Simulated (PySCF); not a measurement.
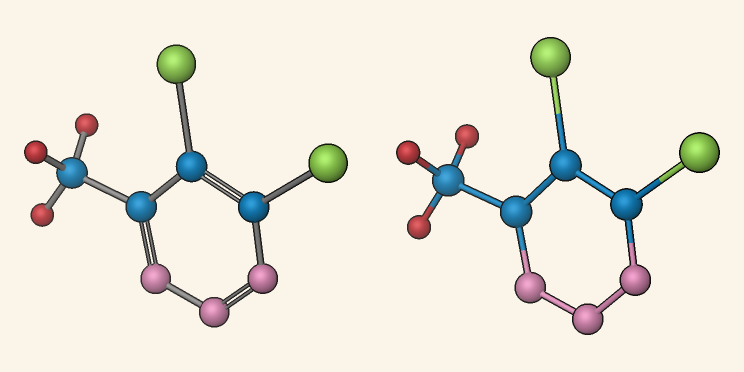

Two views of one molecule. Colours: carbon blue, nitrogen pink, bromine green, hydrogen red.

The computed structure is the end point of a GFN2-xTB optimisation. No frequency run is at hand to confirm it as a minimum.

Describe the molecule.

Formula C4H3Br2N3. SMILES: `Cc1nnnc(Br)c1Br`. Independent rings (smallest set): 1 of 6 members, 1 of them aromatic. Among its groups: C–Br bond. This geometry has Cs symmetry. Coordination: 1 C tetrahedral; 3 C trigonal planar; 3 N bent.

More results for the same structure follow; atom numbers are the same in all pictures, views and colours differ.

## Dipole moment

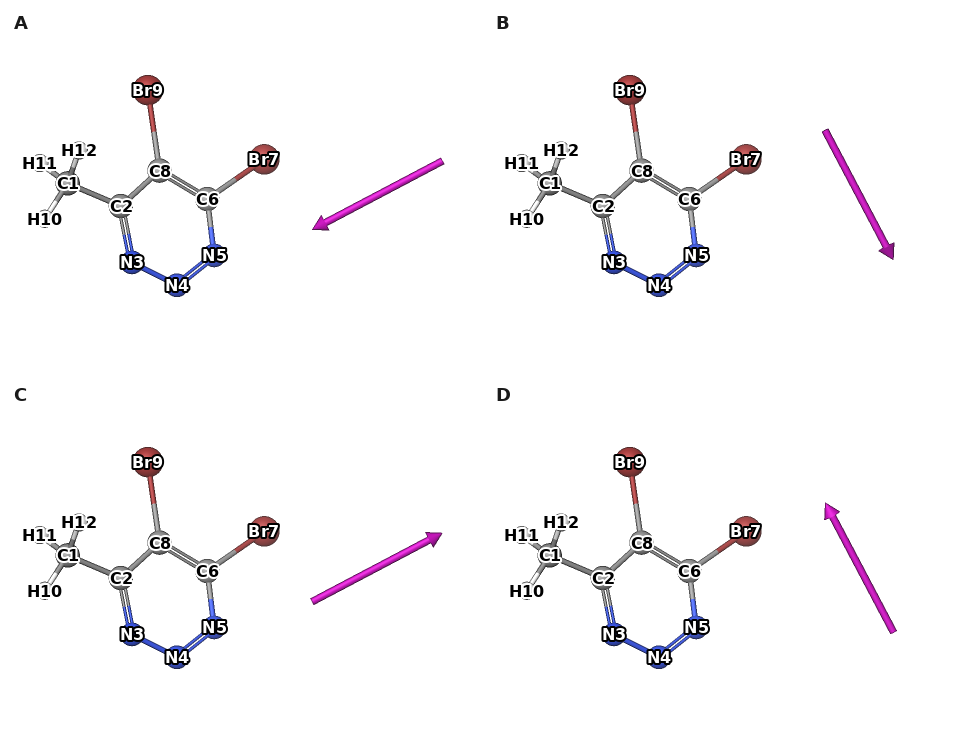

The same molecule four times, each with an arrow. No frequency run is at hand to confirm it as a minimum. Method: ωB97X-D/def2-SVPD, gas phase (PySCF 2.14.0).

> Which arrow points along the dipole moment, from the negative to the positive end?

D. The dipole moment is 4.17 D; it points from the side of N4, N5 to the side of Br9 (the outermost atoms at the two ends).

## Excitation

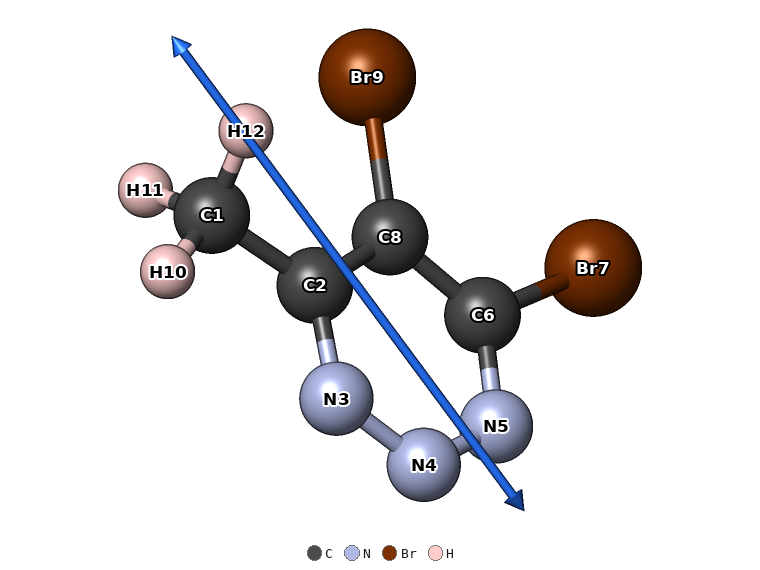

The double arrow shows the direction of the transition dipole to excited singlet state 6 (its length means nothing). No frequency run is at hand to confirm it as a minimum. Properties computed with TDDFT ωB97X-D/def2-SVPD, vertical, gas phase, core orbitals frozen in the response (PySCF 2.14.0).

> Give its energy, strength and character.

5.64 eV (220 nm), oscillator strength 0.080, mainly HOMO−2 → LUMO (weight 0.74); transition dipole 1.93 D.

## Polarisability

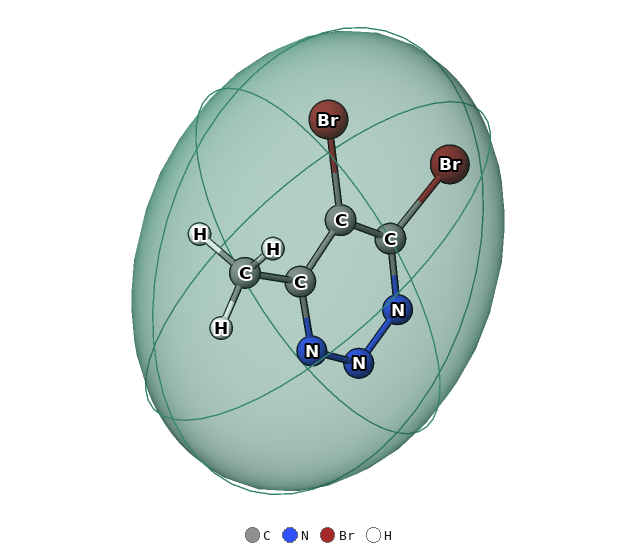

The ellipsoid shows the static dipole polarisability: its half-axes are proportional to the principal values. No frequency run is at hand to confirm it as a minimum. Computed with ωB97X-D/def2-SVPD (PySCF 2.14.0).

> How large and how anisotropic is the polarisability?

Principal values 68.6, 122.4, 134.4 bohr³; mean 108.5 bohr³ (16.07 Å³); anisotropy 60.7 bohr³, so the longest axis is 1.96 times the shortest.

The geometry is semi-empirical. Around Br such bond lengths and angles can be off by a tenth of an ångström or more and by several degrees, and values that hang on the shape move with them.

The TDDFT wB97X-D/def2-SVPD run behind this (12 atoms in its input) needed 68 s of wall time on one thread (processor not recorded).
